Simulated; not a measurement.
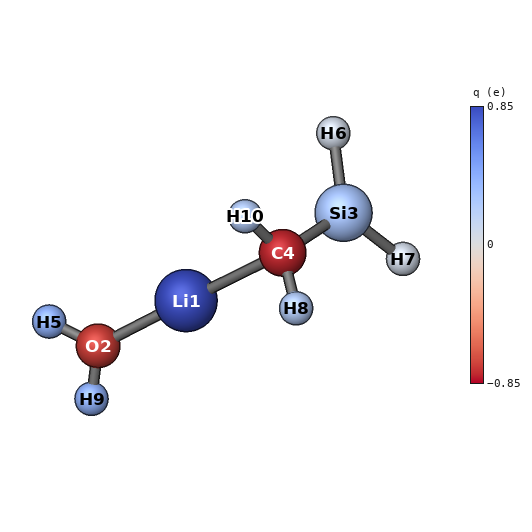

Atoms are coloured by their Mulliken charges. Charge +1, singlet. The computed structure is the end point of a PBE0-D4/def2-TZVP optimisation. No frequency run is at hand to confirm it as a minimum. Properties computed with RKS PBE0-D4/def2-TZVP.

Which atom carries the highest charge (most positive or least negative)?

Li1 (0.85 e).

And the lowest?

C4 (−0.80 e).

List the Mulliken charges.

```tsv
atom	value (e)
Li1	0.85
O2	−0.73
Si3	0.29
C4	−0.80
H5	0.39
H6	0.07
H7	0.07
H8	0.23
H9	0.39
H10	0.23
```

Mulliken values depend strongly on the basis set and can even reverse the polarity of a bond.

The PBE0-D4/def2-TZVP run behind this (10 atoms in its input) took 36 s of wall time on 2 threads of Arm Neoverse V2. The host was shared, and the program was a development build.
